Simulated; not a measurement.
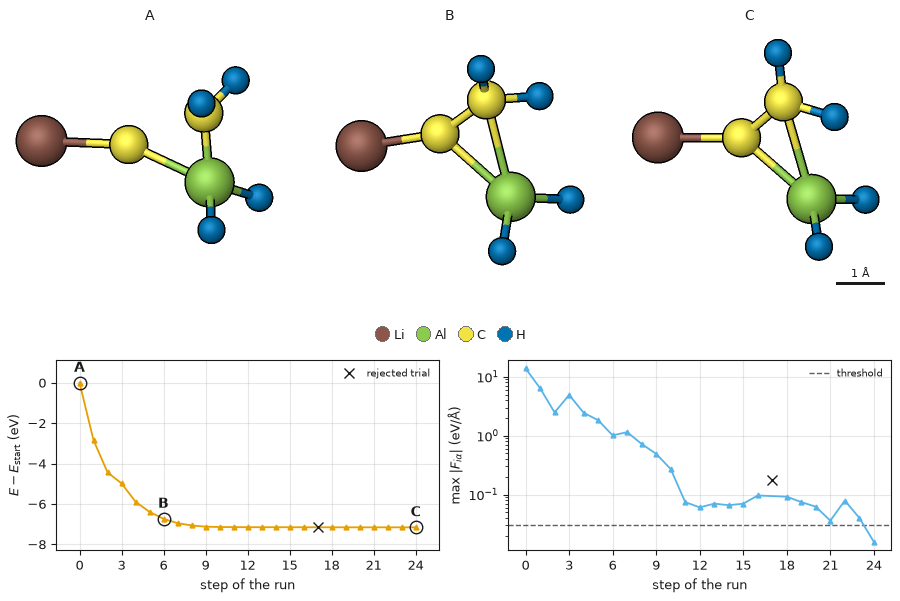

Frames of a relaxation of C$_{2}$H$_{4}$AlLi, marked on the history of the run. The picture is a ball-and-stick view, seen at a tilt.



Theory: RKS PBE-D4/def2-SVP. Settings: force threshold 0.03 eV/Å; at most 250 steps.

> Describe the path.

The energy falls by 7.156 eV in 23 accepted moves (24 points after the start). Largest force component: 14 eV/Å at the start, 0.016 eV/Å at the end. The line search rejected the trial step at point 17 of the run, counted from 0. The atom that moves furthest after the best rigid fit is an H atom (1.37 Å). By element the largest moves are H 1.37 Å, Li 0.51 Å, C 0.49 Å, Al 0.42 Å. Some distances before and after: C–Li 3.919 → 3.100 Å, Al–C 1.529 → 2.226 Å, C–C 1.969 → 1.354 Å, C–Li 2.030 → 1.913 Å. New bonds form: C–C (1.97 → 1.35 Å). Among the angles between lasting bonds that change: Al–C–H 116.3° → 169.8°, Al–C–H 116.3° → 64.6°, C–Al–C 67.1° → 37.0°. The run took 14 s on 2 threads of AMD EPYC 9B45, on a shared host. From step 0 to 6: an H atom moves most (0.86 Å), energy −6.733 eV. From step 6 to 24: an H atom moves most (0.87 Å), energy −0.423 eV.

| step | E − E(0), eV | largest force component, eV/Å | note |
| --- | --- | --- | --- |
| 0 | 0.0000 | 13.8738 |  |
| 1 | -2.8440 | 6.4026 |  |
| 2 | -4.4330 | 2.4781 |  |
| 3 | -4.9810 | 4.9169 |  |
| 4 | -5.8865 | 2.4496 |  |
| 5 | -6.3919 | 1.8286 |  |
| 6 | -6.7325 | 1.0112 |  |
| 7 | -6.9487 | 1.1468 |  |
| 8 | -7.0600 | 0.7222 |  |
| 9 | -7.1222 | 0.4909 |  |
| 10 | -7.1381 | 0.2711 |  |
| 11 | -7.1444 | 0.0744 |  |
| 12 | -7.1469 | 0.0604 |  |
| 13 | -7.1484 | 0.0699 |  |
| 14 | -7.1490 | 0.0658 |  |
| 15 | -7.1496 | 0.0698 |  |
| 16 | -7.1506 | 0.0963 |  |
| 17 | -7.1471 | 0.1782 | rejected |
| 18 | -7.1529 | 0.0917 |  |
| 19 | -7.1538 | 0.0744 |  |
| 20 | -7.1545 | 0.0621 |  |
| 21 | -7.1549 | 0.0359 |  |
| 22 | -7.1552 | 0.0789 |  |
| 23 | -7.1556 | 0.0400 |  |
| 24 | -7.1556 | 0.0157 |  |
